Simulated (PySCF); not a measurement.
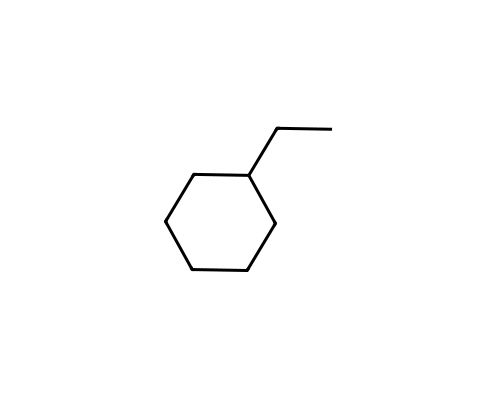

The drawing above gives the connectivity. Computed geometry: PBE0-D3(BJ)/def2-SVP optimisation. No frequency run is at hand to confirm it as a minimum.

Describe the 3D structure.

The molecule is C8H16. Its SMILES string is `CCC1CCCCC1`. Independent rings (smallest set): 1 of 6 members. This geometry has C1 symmetry. Coordination: 8 C tetrahedral.

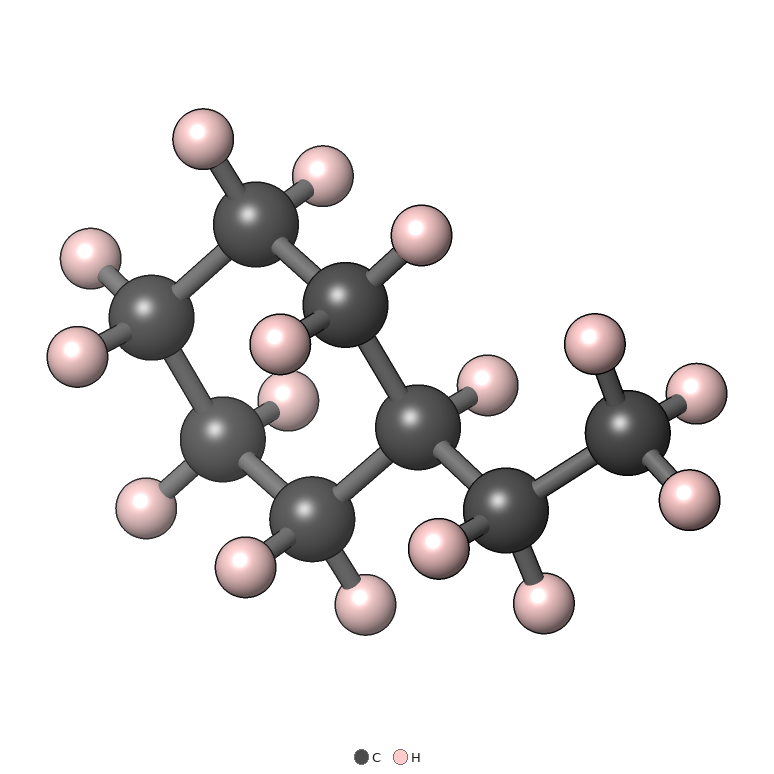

Cost: the PBE0-D3(BJ)/def2-SVP geometry optimisation behind this (24 atoms in its input) took 43 s of wall time on one thread (processor not recorded).
